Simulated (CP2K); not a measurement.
# AM1 run of B2H4S (SMILES BSB)

Aim: the energy difference between two shapes of B2H4S at AM1, from 2 runs. 

The results are computed with CP2K 2026.2.

1 further run of the same task is left out (it didn't finish).

**1. The system as given**

B2H4S has 7 atoms, charge 0, and is taken as a singlet. As SMILES, `BSB`. Geometry: relaxed at GFN2-xTB.

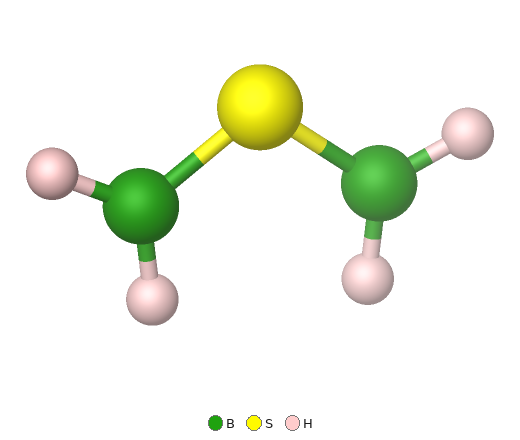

Viewed from a chosen angle; boron green, sulfur yellow, hydrogen pink.

**2. A single-point energy at AM1**

molecule.xyz

```xyz
7

B     -1.307540    -0.099900    -0.529180
S     -0.426500     0.513280     0.885900
B      1.281300     0.130320     0.583850
H     -0.738110    -0.626830    -1.400430
H     -2.463770     0.050140    -0.543720
H      2.051890     0.450830     1.398020
H      1.602740    -0.417850    -0.394420
```

job.inp

```
&GLOBAL
  PROJECT job
  RUN_TYPE ENERGY
  PRINT_LEVEL MEDIUM
&END GLOBAL
&FORCE_EVAL
  METHOD QS
  &DFT
    &QS
      METHOD AM1
      EPS_DEFAULT 1.0E-10
      &SE
        &COULOMB
          CUTOFF [angstrom] 50
          RC_RANGE [angstrom] 0
        &END COULOMB
        &EXCHANGE
          CUTOFF [angstrom] 50
          RC_RANGE [angstrom] 0
        &END EXCHANGE
      &END SE
    &END QS
    # cluster boundary conditions
    &POISSON
      PERIODIC NONE
      POISSON_SOLVER ANALYTIC
    &END POISSON
    # SCF settings
    &SCF
      SCF_GUESS ATOMIC
      EPS_SCF 1.0E-07
      MAX_SCF 150
      &DIAGONALIZATION
        ALGORITHM STANDARD
      &END DIAGONALIZATION
      &MIXING
        METHOD DIRECT_P_MIXING
        ALPHA 0.4
      &END MIXING
    &END SCF
    # extra output
    &PRINT
      &MOMENTS
        PERIODIC F
        REFERENCE COM
        MAX_MOMENT 1
      &END MOMENTS
      &MO ON
        ENERGIES T
        OCCUPATION_NUMBERS T
        NDIGITS 6
        &EACH
          QS_SCF 0
        &END EACH
        ADD_LAST NUMERIC
      &END MO
      &HIRSHFELD OFF
      &END HIRSHFELD
    &END PRINT
  &END DFT
  # structure
  &SUBSYS
    # vacuum box
    &CELL
      ABC 20.5 17.1 18.8
      PERIODIC NONE
    &END CELL
    &TOPOLOGY
      COORD_FILE_NAME molecule.xyz
      COORD_FILE_FORMAT XYZ
      &CENTER_COORDINATES
      &END CENTER_COORDINATES
    &END TOPOLOGY
  &END SUBSYS
&END FORCE_EVAL
```

Command:

```console
OMP_NUM_THREADS=1 cp2k.psmp -i job.inp > job.out 2>&1
```

Standard output:

```text
CP2K| version string:                                       CP2K version 2026.2
[...]
 GLOBAL| Method name                                                        CP2K
[...]
 GLOBAL| Run type                                                         ENERGY
[...]
                             - Atoms:                                          7
[...]
                             - Spherical basis functions:                     16
[...]
 Number of electrons:                                                         16
[...]
     1 P_Mix/Diag. 0.40E+00    0.0     0.66617997       -10.5706798607 -1.06E+01
[...]
    18 DIIS/Diag.  0.46E-07    0.0     0.00000005       -14.2676639718 -4.09E-14
  *** SCF run converged in    18 steps ***
  Core-core repulsion energy [eV]:                            594.17755261944183
  Core Hamiltonian energy [eV]:                              -574.36205067139042
  Two-electron integral energy [eV]:                         -816.11676604138643
  Electronic energy [eV]:                                    -982.42043369208352
  Total energy [eV]:                                         -388.24288107264175
  Atomic reference energy [eV]:                               388.43824977176774
  Heat of formation [kcal/mol]:                                 4.50530958800597
[...]
 SE_DIPOLE| Moment [Debye]         -0.50549757       0.61206347       1.05050406
 SE_DIPOLE| Derivative [a.u.]       0.00000000       0.00000000       0.00000000
 ENERGY| Total FORCE_EVAL ( QS ) energy [hartree]            -14.267663971786526
[...]
```

It took 0.29 s on 1 thread of Arm Neoverse V1, shared host.

**3. The distorted shape at the same level**

molecule.xyz

```xyz
7

B     -1.297369     0.079664    -0.557730
S     -0.463562     0.530510     0.875422
B      1.271925     0.064896     0.629401
H     -0.605838    -0.752362    -1.444862
H     -2.659909     0.206061    -0.557577
H      1.979167     0.424602     1.454122
H      1.645273    -0.501991    -0.521233
```

run.inp

```
&GLOBAL
    PROJECT_NAME run
    RUN_TYPE ENERGY
    PRINT_LEVEL MEDIUM
&END

&FORCE_EVAL
    METHOD QS
    &DFT
        &QS
            METHOD AM1
            EPS_DEFAULT 1.0E-10
            &SE
                &COULOMB
                    CUTOFF [angstrom] 50
                    RC_RANGE [angstrom] 0
                &END
                &EXCHANGE
                    CUTOFF [angstrom] 50
                    RC_RANGE [angstrom] 0
                &END
            &END
        &END
        &POISSON
            PERIODIC NONE
            POISSON_SOLVER ANALYTIC
        &END
        &SCF
            SCF_GUESS ATOMIC
            EPS_SCF 1.0E-07
            MAX_SCF 150
            &DIAGONALIZATION
                ALGORITHM STANDARD
            &END
            &MIXING
                METHOD DIRECT_P_MIXING
                ALPHA 0.4
            &END
        &END
        &PRINT
            &MOMENTS
                PERIODIC F
                REFERENCE COM
                MAX_MOMENT 1
            &END
            &MO ON
                ENERGIES T
                OCCUPATION_NUMBERS T
                NDIGITS 6
                &EACH
                    QS_SCF 0
                &END
                ADD_LAST NUMERIC
            &END
            &HIRSHFELD OFF
            &END
        &END
    &END
    &SUBSYS
        &CELL
            ABC 20.6 17.3 18.9
            PERIODIC NONE
        &END
        &TOPOLOGY
            COORD_FILE_NAME molecule.xyz
            COORD_FILE_FORMAT XYZ
            &CENTER_COORDINATES
            &END
        &END
    &END
&END
```

Command:

```console
OMP_NUM_THREADS=1 cp2k.psmp run.inp > run.out
```

Standard output:

```text
CP2K| version string:                                       CP2K version 2026.2
[...]
 GLOBAL| Method name                                                        CP2K
[...]
 GLOBAL| Run type                                                         ENERGY
[...]
                             - Atoms:                                          7
[...]
                             - Spherical basis functions:                     16
[...]
 Number of electrons:                                                         16
[...]
     1 P_Mix/Diag. 0.40E+00    0.0     0.63956391       -10.7041150053 -1.07E+01
[...]
    19 DIIS/Diag.  0.48E-07    0.0     0.00000006       -14.2110660181 -7.28E-14
  *** SCF run converged in    19 steps ***
  Core-core repulsion energy [eV]:                            580.86627432645378
  Core Hamiltonian energy [eV]:                              -571.28275100252506
  Two-electron integral energy [eV]:                         -792.57259150645098
  Electronic energy [eV]:                                    -967.56904675575049
  Total energy [eV]:                                         -386.70277242929677
  Atomic reference energy [eV]:                               388.43824977176774
  Heat of formation [kcal/mol]:                                40.02106143808968
[...]
 SE_DIPOLE| Moment [Debye]         -0.91744719       0.37972157       0.73707155
 SE_DIPOLE| Derivative [a.u.]       0.00000000       0.00000000       0.00000000
 ENERGY| Total FORCE_EVAL ( QS ) energy [hartree]            -14.211066018096865
[...]
```

It took 0.29 s on 1 thread of Arm Neoverse V1, shared host.

**4. Summary of results**

At AM1:

| quantity | value |
| --- | --- |
| first shape: total energy | -14.26766 Eh |
| first shape: dipole moment | 1.32 D |
| first shape: HOMO energy | -10.62 eV |
| first shape: heat of formation | 4.5 kcal/mol |
| distorted shape: total energy | -14.21107 Eh |
| distorted shape: dipole moment | 1.24 D |
| distorted shape: HOMO energy | -10.22 eV |
| distorted shape: heat of formation | 40.0 kcal/mol |
| energy change with the atoms displaced | 1.540 eV |

**Reading.** With the atoms displaced the energy rises by 1.54 eV (36 kcal/mol). The first shape isn't relaxed at this level, so the change isn't measured from a minimum.
